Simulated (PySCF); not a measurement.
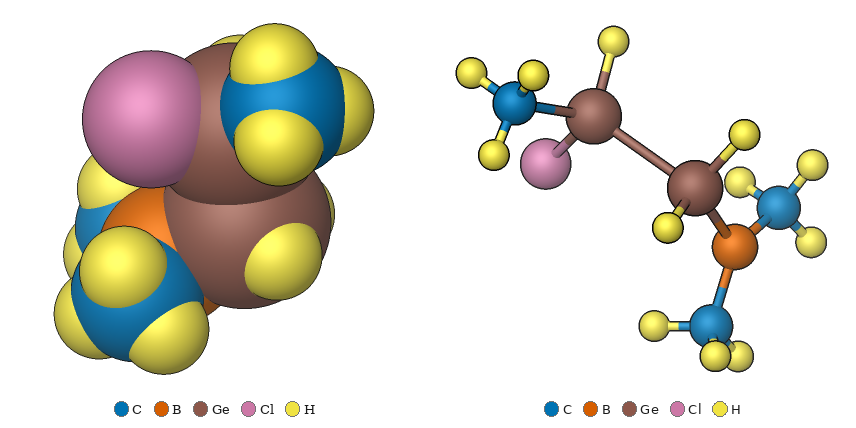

Two views of one molecule.

The computed structure is the end point of a GFN2-xTB optimisation. No frequency run is at hand to confirm it as a minimum.

What is the molecular formula?

Answer. C3H12BClGe2, 19 atoms: 3 carbon, 12 hydrogen, 1 boron, 1 chlorine and 2 germanium.

Write the SMILES.

Answer. C[B](C)[GeH2][Ge@H]([CH3])[Cl]

The parts below concern this one geometry. Atoms keep their numbers from picture to picture.

**Shape**

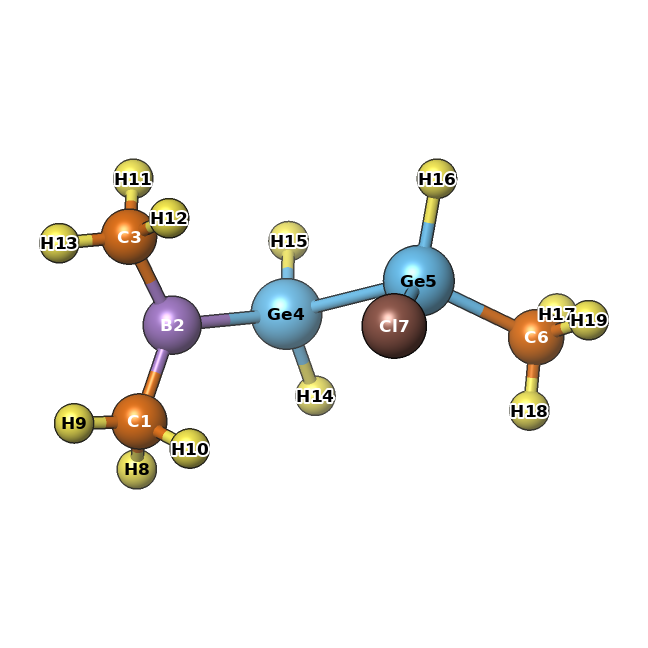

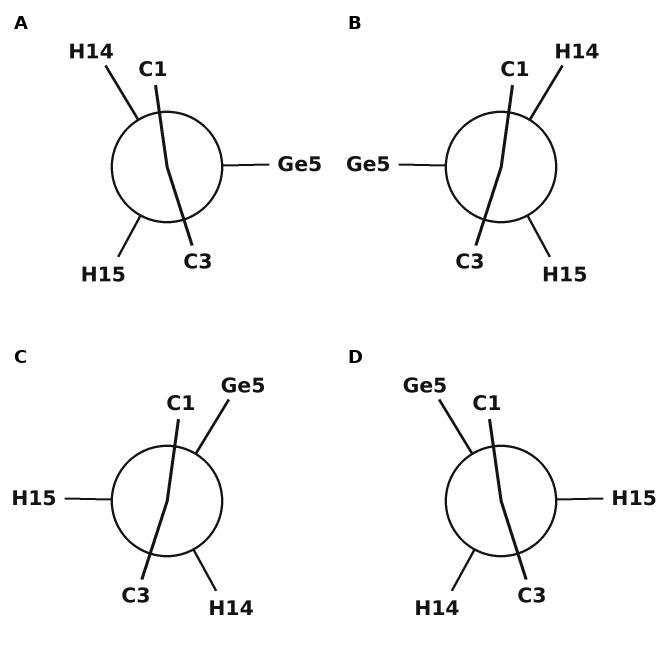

Atoms fade into the background with distance from the viewer. Bonds that would overlap in a projection are set slightly apart. No frequency run is at hand to confirm it as a minimum.

Which Newman projection shows the view along B2–Ge4, with B2 in front?

Answer. B. The torsion angle C1–B2–Ge4–Ge5 is −97°, about perpendicular.

**Quadrupole coupling**

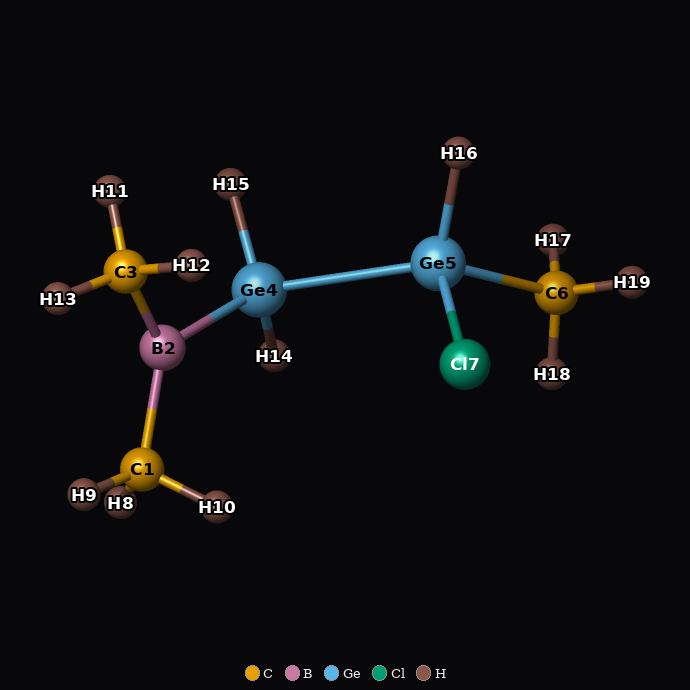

No frequency run is at hand to confirm it as a minimum. Electric field gradients from the ground-state density, PBE0/pcSseg-1 (PySCF 2.14.0), non-relativistic apart from any core potentials.

Give the largest field-gradient component, the quadrupole coupling constant and the asymmetry for 11B at B2 (Q = 40.59 mb), 73Ge at Ge4 (Q = −196 mb), 73Ge at Ge5 (Q = −196 mb), 35Cl at Cl7 (Q = −81.7 mb), 2H at H8 (Q = 2.86 mb), 2H at H9 (Q = 2.86 mb), 2H at H10 (Q = 2.86 mb), 2H at H11 (Q = 2.86 mb).

```tsv
atom	V_zz (a.u.)	e²qQ/h (MHz)	η
B2	0.571	5.45	0.26
Ge4	−1.073	49.4	0.66
Ge5	1.903	−87.6	0.07
Cl7	2.282	−43.8	0.03
H8	0.317	0.213	0.02
H9	0.320	0.215	0.02
H10	0.312	0.209	0.02
H11	0.316	0.212	0.02
```

**NMR shielding**

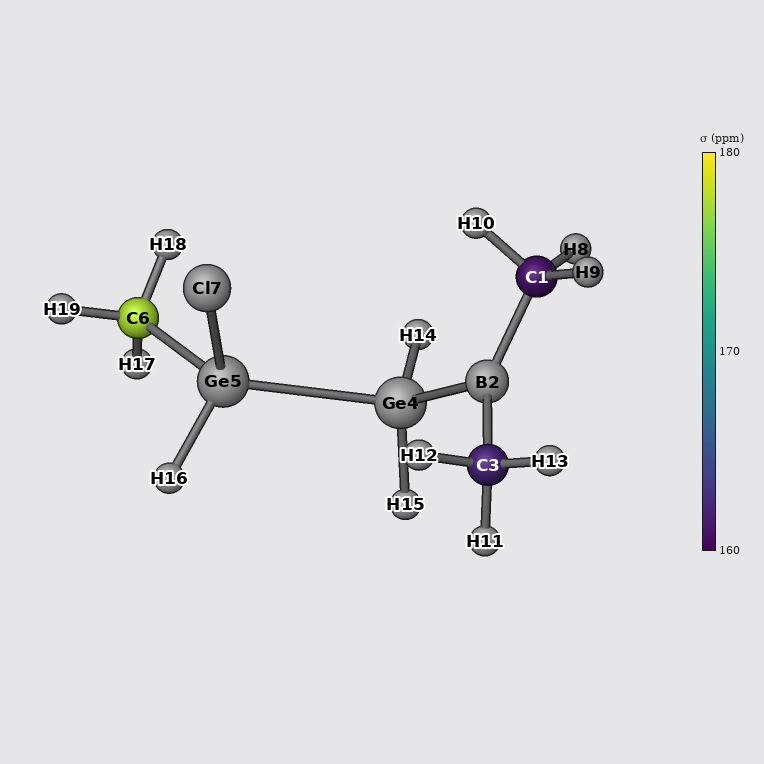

Atoms are coloured by their isotropic NMR shieldings (C only, the others grey). No frequency run is at hand to confirm it as a minimum. Level of theory: GIAO PBE0/pcSseg-1 NMR shielding, non-relativistic, gas phase (PySCF 2.14.0).

List the isotropic NMR shieldings of the C atoms.

```csv
atom,σ (ppm)
C1,161.1
C3,162.1
C6,177.5
```

**Electronic properties**

No frequency run is at hand to confirm it as a minimum. Method: PBE0/pcSseg-1, gas phase (PySCF 2.14.0).

Estimate the LUMO energy (Kohn–Sham orbital).

Answer. −1.70 eV.

Estimate the HOMO energy (Kohn–Sham orbital).

Answer. −7.57 eV.

Estimate the dipole moment.

Answer. 1.77 D.

The geometry is semi-empirical. Around B, Ge such bond lengths and angles can be off by a tenth of an ångström or more and by several degrees, and values that hang on the shape move with them.

Time and hardware: the PBE0/pcSseg-1 NMR shielding run behind this (19 atoms in its input) took 78 s on one thread of Arm Neoverse V1, with a peak memory of 1.1 GiB. The host was shared with other jobs.
